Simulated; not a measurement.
# The crystal structure of Al₂GaN₃

Al₂GaN₃ in the tetragonal space group I4̄m2, with a = 3.128 Å and c = 13.216 Å. This is the relaxed structure, by PBEsol.

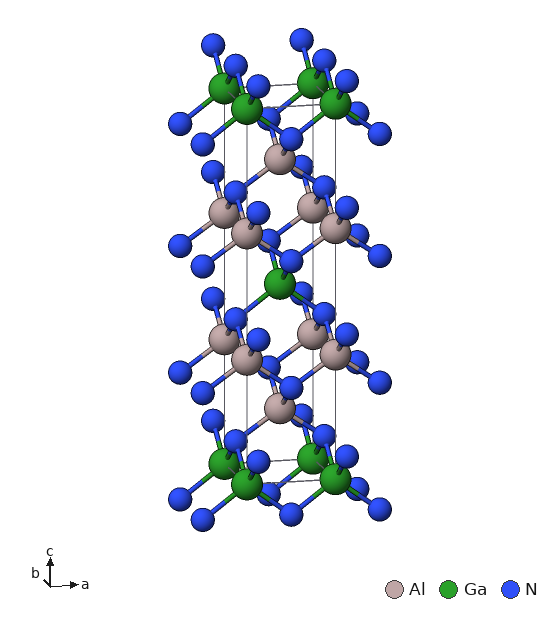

The frame is the conventional cell. Atoms beyond the cell are drawn where they complete the neighbours of those inside.

**By how many N atoms is Al surrounded, and in which shape?** Four N, at the corners of a tetrahedron, 1.89–1.90 Å away.

**By how many N atoms is Ga surrounded, and in which shape?** Four N, at the corners of a tetrahedron, 1.95 Å away.

This arrangement was built for the calculation; it isn't taken from a measured crystal.

Run time: 4.6 s on 8 threads of Arm Neoverse V2, shared host (cell relaxation, PBEsol, Al2GaN3, 6 atoms, k-mesh 8×8×8, cutoff 420 eV).
